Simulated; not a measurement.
# Calculations on BH3OF2

## 1. Relaxation

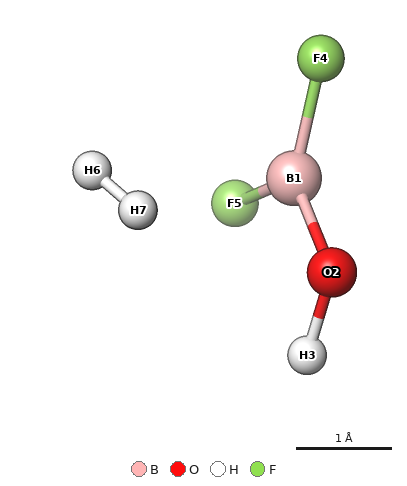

Starting structure of BH3OF2. A ball-and-stick model, seen at a tilt.

The run was meant to prepare an end point of a later path (reaction) calculation, from a guessed geometry; whether the relaxed structure still is that end point isn't judged here.

The calculation used RKS PBE0-D4/cc-pVDZ.

Input
```yaml
crystal:
  periodic: [false, false, false]
  atoms:
    - { symbol: B, position_ang: [-0.029426, -0.251121, 0.16299] }
    - { symbol: O, position_ang: [-0.001406, -0.485754, 1.518623] }
    - { symbol: H, position_ang: [-0.889182, -0.468538, 1.896195] }
    - { symbol: F, position_ang: [1.110148, -0.242261, -0.510699] }
    - { symbol: F, position_ang: [-1.16994, -0.079443, -0.506597] }
    - { symbol: H, position_ang: [0.048573, 2.105195, 0.588506] }
    - { symbol: H, position_ang: [0.142933, 1.702723, 1.176582] }
basis:
  gaussian: { orbitals: cc-pVDZ }
hamiltonian:
  xc: pbe0
  dispersion: d4
relax:
  f_tol: 0.03
  max_steps: 50
output:
  orbitals: {}
```

Launched with:
```bash
dft run input.yaml --threads 1 --pin off --max-ram 2048MiB --backend cpu --events-out ev --progress --plain --runs-dir out
```

### Where does the relaxation end?

Over 6 geometry steps the energy falls by 0.148 eV. The largest force component goes from 1.4 to 0.019 eV/Å. The largest move after the best rigid fit is that of H7, 0.47 Å. Largest moves by element: H 0.47 Å, O 0.20 Å, F 0.20 Å, B 0.19 Å. Near-neighbour distances that change, for instance: H6–H7 0.719 → 0.762 Å, B1–O2 1.376 → 1.347 Å. Cost: 14 s on 1 thread of Arm Neoverse V2, with other jobs on the host, peak memory 0.14 GiB.

History of the run:

```
step  E − E(0), eV  largest force component, eV/Å
   0        0.0000                         1.4256
   1       -0.1191                         0.5829
   2       -0.1386                         0.3995
   3       -0.1451                         0.1477
   4       -0.1467                         0.0690
   5       -0.1470                         0.0979
   6       -0.1479                         0.0195
```

The structure at the end:

```xyz
7

B    -0.0455   -0.4374    0.1502
O    -0.0269   -0.6753    1.4758
H    -0.9136   -0.6483    1.8541
F     1.0938   -0.4365   -0.5303
F    -1.1806   -0.2082   -0.5177
H     0.0356    2.5340    0.6348
H     0.2488    2.1524    1.2587
```

After the run, drawn alike:

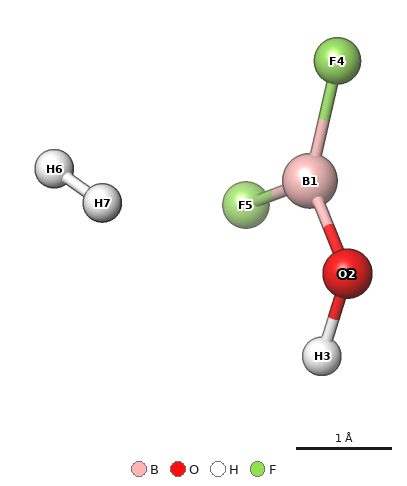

Limits of the set-up: the start holds two separate molecules, 2.2 Å apart at their closest, whose relative position is a soft coordinate.

## 2. Relaxation

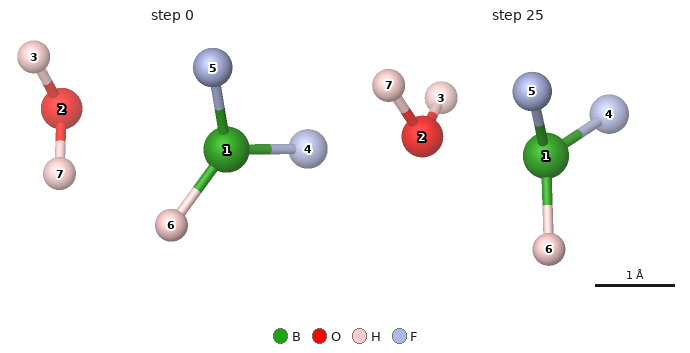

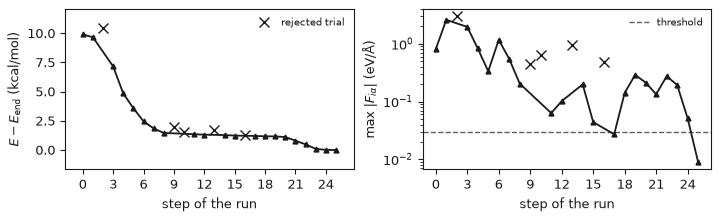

First and last geometry of a relaxation of BH3OF2, with the history of the run. A ball-and-stick model, seen at a tilt.

The run was meant to prepare an end point of a later path (reaction) calculation, from a guessed geometry; whether the relaxed structure still is that end point isn't judged here.

Level of theory: RKS PBE0-D4/cc-pVDZ. Settings: no spin polarisation; force threshold 0.03 eV/Å; at most 50 steps.

> What do the curves and the structures tell?

It converged. The largest moves after the best rigid fit, 1.29 Å, are those of H3 and H7. By element the largest moves are H 1.29 Å, F 0.76 Å, O 0.68 Å, B 0.36 Å. Some distances before and after: B1–O2 2.601 → 1.774 Å, B1–F4 1.325 → 1.372 Å, B1–F5 1.330 → 1.372 Å, O2–H7 0.984 → 0.971 Å. Bond angles that change, for instance: F4–B1–F5 118.3° → 114.1°, F4–B1–H6 121.3° → 118.2°, H3–O2–H7 102.6° → 105.1°. After 20 accepted moves (25 points after the start) the energy has fallen by 9.90 kcal/mol. Largest force component: 0.81 eV/Å at the start, 0.0089 eV/Å at the end. The line search rejected the trial steps at points 2, 9, 10, 13, 16 of the run, counted from 0. The forces were under the threshold at step 17 (counted from 0), but the run went on from there.

```tsv
step	E − E(0), kcal/mol	largest force component, eV/Å	note
0	0.00	0.8091	
1	-0.24	2.6055	
2	0.53	3.0301	rejected
3	-2.74	1.9689	
4	-5.05	0.8314	
5	-6.32	0.3350	
6	-7.44	1.1747	
7	-8.05	0.5481	
8	-8.44	0.2048	
9	-7.93	0.4419	rejected
10	-8.37	0.6285	rejected
11	-8.54	0.0632	
12	-8.59	0.1018	
13	-8.16	0.9668	rejected
14	-8.61	0.1988	
15	-8.66	0.0441	
16	-8.60	0.4902	rejected
17	-8.70	0.0271	
18	-8.72	0.1417	
19	-8.73	0.2904	
20	-8.79	0.2132	
21	-9.09	0.1338	
22	-9.42	0.2741	
23	-9.80	0.1943	
24	-9.89	0.0513	
25	-9.90	0.0089
```

## 3. Path

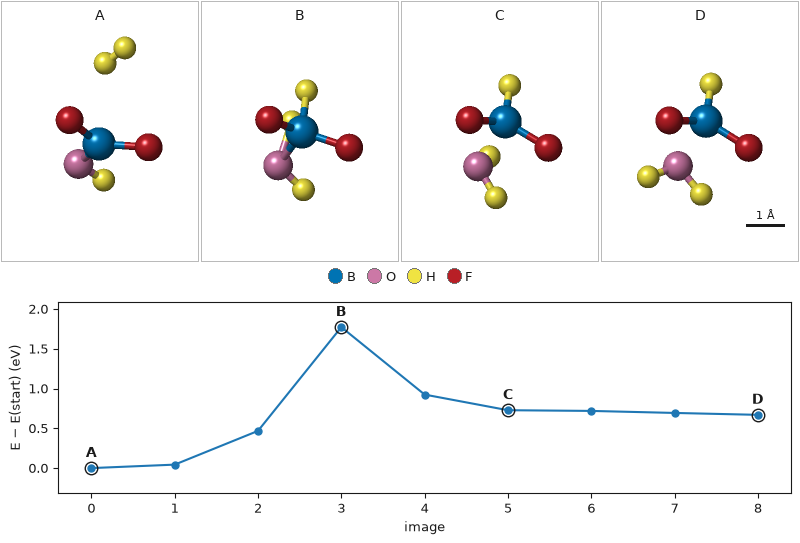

A search for the minimum-energy path of BH3OF2, made up at the start of BHOF2 and H₂ by the nudged elastic band. Images are numbered from 0 (start) to 8 (end). Frames A to D are images 0, 3, 5, 8. The picture is a ball-and-stick view, seen from a free direction.

Level of theory: RKS PBE0-D4/cc-pVDZ. Settings: 7 movable images; climbing image; force threshold 0.05 eV/Å; iteration limit 60; starting path through a guess of the saddle point.

Q: Read off the barrier and say what moves.

A: Breaking: B–O (1.35 → 1.77 Å), H–H (0.76 → 2.94 Å). Forming: B–H (3.01 → 1.21 Å), H–O (2.85 → 0.97 Å). Forward barrier 1.77 eV, backward barrier 1.10 eV, with image 3 at the top; the reaction energy is +0.67 eV. The band converged in 14 iterations. The largest component of the band force went from 31 to 0.021 eV/Å. The climbing image converged on the top of the path. Its vibrational analysis gives one imaginary mode (1386i cm⁻¹), as a transition state must have.

Limits of the set-up: the start holds two separate molecules, 2.8 Å apart at their closest, whose relative position is a soft coordinate.

The run took 2.9 min on 1 thread of Arm Neoverse V2, with other jobs on the host, peak memory 0.14 GiB.
